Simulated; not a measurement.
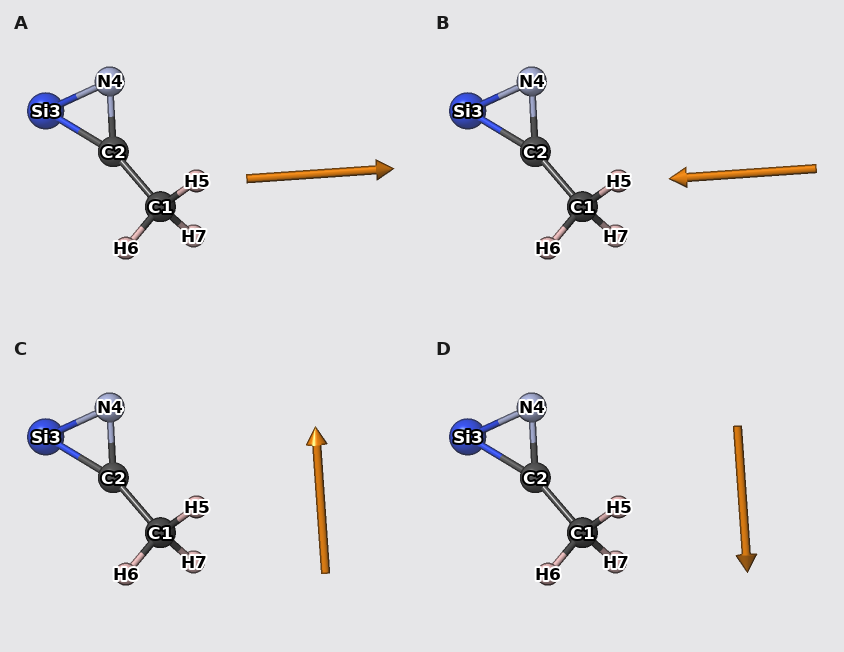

The same molecule four times, each with an arrow. Computed geometry: PBE0-D4/def2-TZVP optimisation. No frequency run is at hand to confirm it as a minimum. Method: RKS PBE0-D4/def2-TZVP.

**Which arrow points along the dipole moment, from the negative to the positive end?**

D. The dipole moment is 2.09 D; it points from the side of N4 to the side of H6, H7 (the outermost atoms at the two ends).

The PBE0-D4/def2-TZVP relaxation behind this (7 atoms in its input) took 22 s (wall time) on 2 threads of Arm Neoverse V1. The host was shared, and the program was a development build.
